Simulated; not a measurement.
# Structure: 1T-SnO₂ bilayer

1T-SnO₂ bilayer; a = 3.216 Å in the plane. This is the relaxed structure, by PBE with D3(BJ) dispersion.

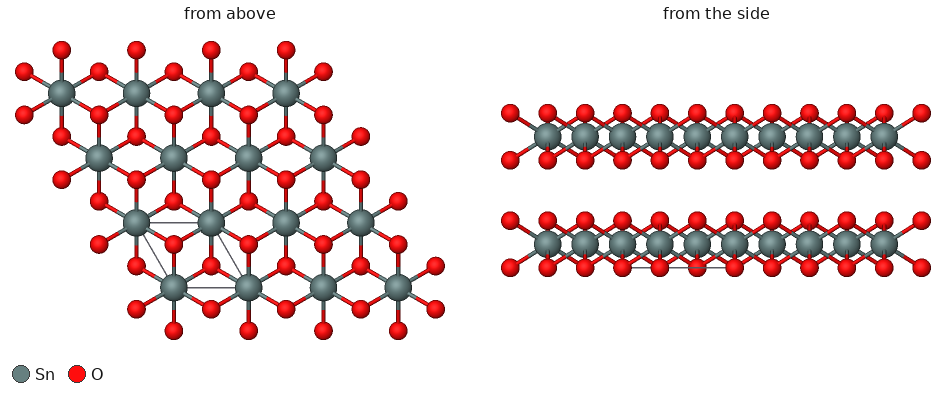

Two layers lie on one another. The gap between them, from the highest nuclei of one to the lowest of the next, measures 2.60 Å, and no bonds cross it. The closest atoms on its two sides are 3.19 Å apart. Each Sn has six O neighbours, 2.11–2.12 Å away, at the corners of a distorted octahedron. Seen from above, the upper and lower neighbours of Sn show at different places, turned by about 60°, which tells the octahedron from a prism.

The run (cell relaxation, PBE-D3(BJ), SnO2, 6 atoms, k-mesh 12×12×1, cutoff 420 eV) took 24 s on 4 threads of Intel Xeon Platinum 8559C (Emerald Rapids), shared host.
